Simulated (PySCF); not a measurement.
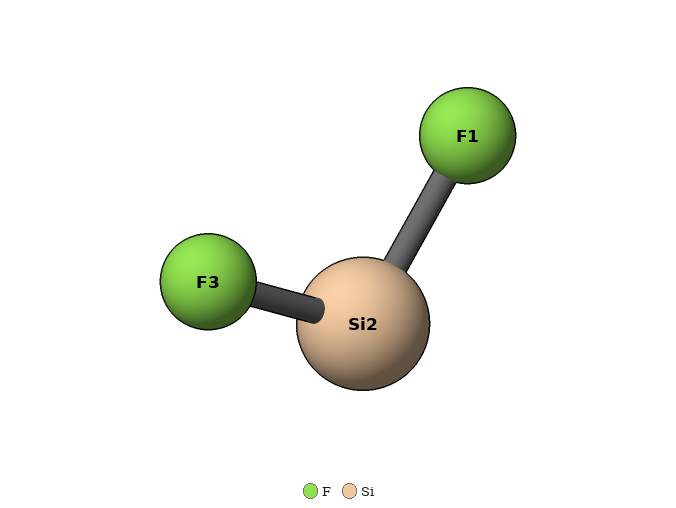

The geometry was computed by an optimisation with PBE0-D3(BJ)/def2-SVP. No frequency run is at hand to confirm it as a minimum. Method: B3LYP/pcJ-1 indirect spin-spin coupling, non-relativistic, gas phase (PySCF 2.14.0). Isotopes: 19F, 29Si.

Give the spin–spin coupling constants of these pairs, with the number of bonds between them: F1/Si2, Si2/F3, F1/F3.

```json
{"pair": "F1, Si2", "bonds apart": "1", "J (Hz)": "707.9"}
{"pair": "Si2, F3", "bonds apart": "1", "J (Hz)": "707.9"}
{"pair": "F1, F3", "bonds apart": "2", "J (Hz)": "−313.7"}
```

Density functionals are unreliable for couplings to fluorine, so those rows may be far off.

Time and hardware: the B3LYP/pcJ-1 indirect spin-spin coupling run behind this (3 atoms in its input) took 2 s of wall time on one thread (processor not recorded).
